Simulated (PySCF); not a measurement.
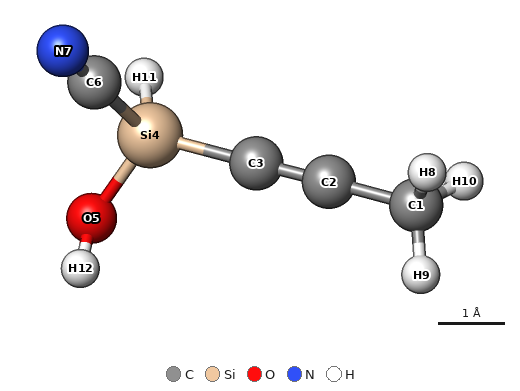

The input geometry (ball-and-stick view, seen at a tilt; atoms are numbered from 1 in the order of the input).

Geometry relaxation, with input and output: C₄H₅NOSi

C₄H₅NOSi, computed with PBE0-D3(BJ)/def2-SVP geometry optimisation, gas phase (PySCF 2.14.0).

## Input file
```
{"job": {"xc": "PBE0", "basis": "def2-SVP", "d3": "d3bj", "grid": 1, "shake": 0.01, "kind": "geom"}, "charge": 0, "multiplicity": 1}
C      2.758370     0.253910    -0.077740
C      1.313340     0.046450    -0.221380
C      0.114220    -0.145710    -0.338110
Si    -1.646720    -0.417700    -0.522290
O     -2.236970    -1.674370     0.349300
C     -2.438740     1.192210     0.089920
N     -2.884360     2.168630     0.458790
H      2.941310     1.336980     0.126980
H      3.134560    -0.320170     0.751840
H      3.246380     0.007730    -0.996120
H     -2.157750    -0.727250    -1.851890
H     -2.103950    -1.749000     1.307740
```

The first line tells a small driver script what to run in PySCF; the rest is the geometry in Å.

Launched with:
```bash
OMP_NUM_THREADS=1 python <driver script> task.json out
```

## What the program printed
```
step   0  E = -574.13058932  max force = 0.063460
step   1  E = -574.13530202  max force = 0.003976
step   2  E = -574.13569707  max force = 0.001437
step   3  E = -574.13579670  max force = 0.000887
step   4  E = -574.13582112  max force = 0.000750
step   5  E = -574.13584712  max force = 0.000526
step   6  E = -574.13585936  max force = 0.000771
step   7  E = -574.13586930  max force = 0.000670
step   8  E = -574.13587343  max force = 0.000305
optimisation converged
```

## Trajectory as extended XYZ (Å, eV, eV/Å), 9 frames, from step=0 to step=8
```
12
Properties=species:S:1:pos:R:3:forces:R:3 step=0 energy=-15622.88909
C     2.7584    0.2539   -0.0777   -1.6198   1.4235   0.3195
C     1.3133    0.0464   -0.2214    0.4580  -0.0690   0.0861
C     0.1142   -0.1457   -0.3381    0.5642   0.0631  -0.1094
Si   -1.6467   -0.4177   -0.5223   -0.7190   0.4590   0.5129
O    -2.2370   -1.6744    0.3493   -0.0742  -0.4277   0.8327
C    -2.4387    1.1922    0.0899    1.5395  -3.2632  -1.3444
N    -2.8844    2.1686    0.4588   -1.3671   2.9127   1.1302
H     2.9413    1.3370    0.1270    0.0171  -0.5097  -0.0489
H     3.1346   -0.3202    0.7518    0.4234  -0.4920   0.5178
H     3.2464    0.0077   -0.9961    0.6790  -0.3942  -0.8630
H    -2.1578   -0.7272   -1.8519    0.0900   0.1580  -0.5216
H    -2.1040   -1.7490    1.3077    0.0088   0.1395  -0.5120
12
Properties=species:S:1:pos:R:3:forces:R:3 step=1 energy=-15623.01733
C     2.7024    0.2433   -0.1751    0.1337  -0.1847  -0.0620
C     1.2781    0.0085   -0.2843   -0.0152   0.0500  -0.0664
C     0.0766   -0.1718   -0.3897    0.0219   0.0023   0.1232
Si   -1.7194   -0.4200   -0.4403    0.0913   0.1502  -0.1168
O    -2.2050   -1.6594    0.5404    0.0568   0.0765  -0.0026
C    -2.4747    1.1854    0.1505   -0.0561   0.1642   0.0978
N    -2.9248    2.1867    0.5301    0.0694  -0.2045  -0.0829
H     2.9097    1.3027    0.0303   -0.0018   0.0743   0.0165
H     3.1317   -0.3542    0.6488   -0.0102   0.0590  -0.1138
H     3.2214   -0.0306   -1.1134   -0.0822   0.0223   0.1748
H    -2.1969   -0.6455   -1.8208   -0.1130  -0.1235   0.0622
H    -1.7621   -1.6752    1.3972   -0.0945  -0.0864  -0.0298
12
Properties=species:S:1:pos:R:3:forces:R:3 step=2 energy=-15623.02808
C     2.7133    0.2452   -0.1777    0.0131  -0.0039   0.0016
C     1.2866    0.0160   -0.2813   -0.0052   0.0189  -0.0470
C     0.0842   -0.1636   -0.3816   -0.0204   0.0062   0.0739
Si   -1.7135   -0.4115   -0.4401    0.0379   0.0266  -0.0557
O    -2.2129   -1.6535    0.5303    0.0561   0.0436  -0.0037
C    -2.4754    1.1882    0.1518    0.0289   0.0340   0.0227
N    -2.9334    2.1845    0.5303   -0.0077  -0.0313  -0.0133
H     2.9234    1.3074    0.0226   -0.0054  -0.0046  -0.0026
H     3.1478   -0.3480    0.6422   -0.0009   0.0008  -0.0114
H     3.2253   -0.0348   -1.1117   -0.0093  -0.0010   0.0139
H    -2.2173   -0.6650   -1.8063   -0.0299  -0.0423   0.0206
H    -1.7910   -1.6949    1.3952   -0.0571  -0.0470   0.0010
12
Properties=species:S:1:pos:R:3:forces:R:3 step=3 energy=-15623.03079
C     2.7193    0.2502   -0.1825   -0.0166   0.0243   0.0164
C     1.2916    0.0238   -0.2774    0.0048   0.0019  -0.0361
C     0.0890   -0.1575   -0.3694   -0.0140   0.0028   0.0401
Si   -1.7067   -0.4087   -0.4370   -0.0275  -0.0456   0.0056
O    -2.2186   -1.6535    0.5233    0.0423   0.0229  -0.0150
C    -2.4716    1.1896    0.1536    0.0396  -0.0113  -0.0071
N    -2.9371    2.1826    0.5300   -0.0263   0.0231   0.0098
H     2.9318    1.3128    0.0135    0.0026  -0.0051  -0.0038
H     3.1582   -0.3414    0.6350    0.0018  -0.0102   0.0131
H     3.2241   -0.0340   -1.1177    0.0109  -0.0042  -0.0253
H    -2.2185   -0.6784   -1.7970    0.0084   0.0063  -0.0050
H    -1.8244   -1.7156    1.3991   -0.0259  -0.0049   0.0070
12
Properties=species:S:1:pos:R:3:forces:R:3 step=4 energy=-15623.03146
C     2.7221    0.2544   -0.1866   -0.0119   0.0148   0.0112
C     1.2939    0.0276   -0.2747    0.0033  -0.0007  -0.0299
C     0.0911   -0.1558   -0.3597    0.0009  -0.0012   0.0301
Si   -1.7034   -0.4104   -0.4333   -0.0321  -0.0385   0.0137
O    -2.2216   -1.6564    0.5208    0.0262   0.0059  -0.0188
C    -2.4704    1.1878    0.1554    0.0225  -0.0080  -0.0058
N    -2.9415    2.1790    0.5300   -0.0167   0.0141   0.0070
H     2.9362    1.3168    0.0081    0.0015  -0.0038  -0.0030
H     3.1644   -0.3377    0.6291    0.0010  -0.0053   0.0078
H     3.2223   -0.0305   -1.1245    0.0068  -0.0009  -0.0148
H    -2.2097   -0.6815   -1.7951    0.0109   0.0130  -0.0066
H    -1.8465   -1.7234    1.4042   -0.0122   0.0107   0.0092
12
Properties=species:S:1:pos:R:3:forces:R:3 step=5 energy=-15623.03216
C     2.7267    0.2619   -0.1945    0.0005  -0.0046   0.0009
C     1.2982    0.0330   -0.2702    0.0002  -0.0024  -0.0172
C     0.0951   -0.1546   -0.3416    0.0102  -0.0073   0.0162
Si   -1.6979   -0.4153   -0.4262   -0.0104   0.0034   0.0047
O    -2.2252   -1.6635    0.5172    0.0002  -0.0270  -0.0127
C    -2.4711    1.1815    0.1594   -0.0058   0.0012   0.0003
N    -2.9531    2.1687    0.5312    0.0008  -0.0048   0.0004
H     2.9423    1.3240   -0.0009   -0.0006   0.0014  -0.0007
H     3.1761   -0.3313    0.6170   -0.0001   0.0028  -0.0024
H     3.2190   -0.0221   -1.1376   -0.0011   0.0033   0.0040
H    -2.1887   -0.6833   -1.7942    0.0039   0.0098  -0.0035
H    -1.8844   -1.7291    1.4141    0.0023   0.0243   0.0100
12
Properties=species:S:1:pos:R:3:forces:R:3 step=6 energy=-15623.03250
C     2.7297    0.2665   -0.1999    0.0053  -0.0095  -0.0028
C     1.3012    0.0353   -0.2679    0.0007  -0.0026  -0.0071
C     0.0980   -0.1547   -0.3303    0.0053  -0.0066   0.0066
Si   -1.6944   -0.4189   -0.4220    0.0088   0.0283  -0.0061
O    -2.2253   -1.6691    0.5152   -0.0097  -0.0396  -0.0035
C    -2.4744    1.1751    0.1628   -0.0142   0.0036   0.0024
N    -2.9644    2.1587    0.5338    0.0075  -0.0108  -0.0015
H     2.9450    1.3286   -0.0062   -0.0015   0.0031   0.0004
H     3.1843   -0.3272    0.6085   -0.0005   0.0048  -0.0051
H     3.2174   -0.0154   -1.1461   -0.0036   0.0037   0.0088
H    -2.1742   -0.6830   -1.7947   -0.0024   0.0028   0.0006
H    -1.9059   -1.7260    1.4206    0.0043   0.0227   0.0073
12
Properties=species:S:1:pos:R:3:forces:R:3 step=7 energy=-15623.03277
C     2.7326    0.2714   -0.2053    0.0052  -0.0063  -0.0034
C     1.3043    0.0372   -0.2668    0.0000  -0.0027   0.0038
C     0.1011   -0.1550   -0.3208   -0.0013  -0.0004  -0.0047
Si   -1.6907   -0.4225   -0.4190    0.0197   0.0330  -0.0110
O    -2.2224   -1.6760    0.5135   -0.0101  -0.0344   0.0039
C    -2.4800    1.1664    0.1668   -0.0117   0.0021   0.0016
N    -2.9786    2.1454    0.5389    0.0078  -0.0081  -0.0001
H     2.9463    1.3337   -0.0108   -0.0014   0.0027   0.0009
H     3.1925   -0.3226    0.5998   -0.0006   0.0036  -0.0038
H     3.2166   -0.0075   -1.1542   -0.0030   0.0021   0.0063
H    -2.1614   -0.6832   -1.7954   -0.0062  -0.0038   0.0032
H    -1.9233   -1.7174    1.4269    0.0015   0.0124   0.0034
12
Properties=species:S:1:pos:R:3:forces:R:3 step=8 energy=-15623.03288
C     2.7338    0.2748   -0.2078    0.0019  -0.0004  -0.0022
C     1.3057    0.0386   -0.2675    0.0003  -0.0024   0.0088
C     0.1026   -0.1549   -0.3186   -0.0037   0.0044  -0.0112
Si   -1.6887   -0.4248   -0.4185    0.0130   0.0153  -0.0051
O    -2.2184   -1.6809    0.5128   -0.0025  -0.0157   0.0033
C    -2.4838    1.1603    0.1694   -0.0047  -0.0003  -0.0006
N    -2.9861    2.1363    0.5439    0.0041  -0.0022   0.0022
H     2.9457    1.3374   -0.0126   -0.0006   0.0012   0.0006
H     3.1959   -0.3190    0.5959   -0.0002   0.0012  -0.0010
H     3.2169   -0.0021   -1.1576   -0.0010   0.0005   0.0013
H    -2.1579   -0.6852   -1.7956   -0.0044  -0.0044   0.0027
H    -1.9287   -1.7106    1.4298   -0.0020   0.0028   0.0011
```

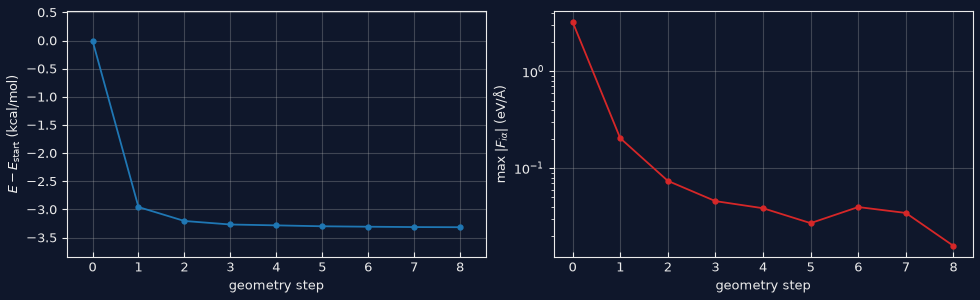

Progress of the relaxation, step by step (steps are counted from 0).

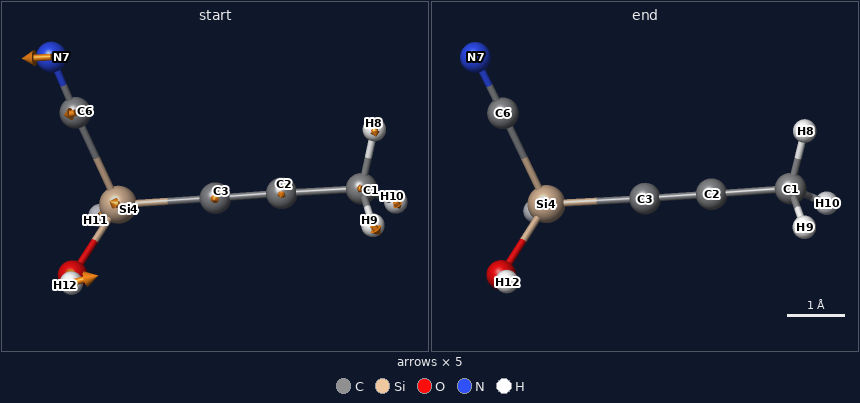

Before (left) and after (right) the relaxation, at one scale (ball-and-stick view, seen on its broad side). The orange arrows give the displacements, magnified 5 times. The atom that moves furthest after the best rigid fit is H11 (0.12 Å). By element the largest moves are H 0.12 Å, N 0.11 Å, C 0.05 Å, O 0.05 Å, Si 0.04 Å. Among the contacts that change: C1–H10 1.069 → 1.101 Å, Si4–C6 1.896 → 1.868 Å, C6–N7 1.135 → 1.160 Å, C1–H9 1.077 → 1.101 Å. Among the angles that change: O5–Si4–H11 101.3° → 106.8°, C3–Si4–H11 118.1° → 113.0°, Si4–O5–H12 122.3° → 117.7°. Over 8 geometry steps the energy falls by 3.32 kcal/mol. The largest force component goes from 3.3 to 0.016 eV/Å. (Atoms are counted from 1 in the order of the input.)

## Summary

```tsv
quantity	value
outcome	converged
total energy	−574.135873 hartree
dipole moment	4.83 D
point group	C1
hardware	1 CPU thread, shared host
wall time	52 s
peak memory	0.52 GiB
```

Hardware used: one thread of Arm Neoverse V1. The machine was shared with other jobs.
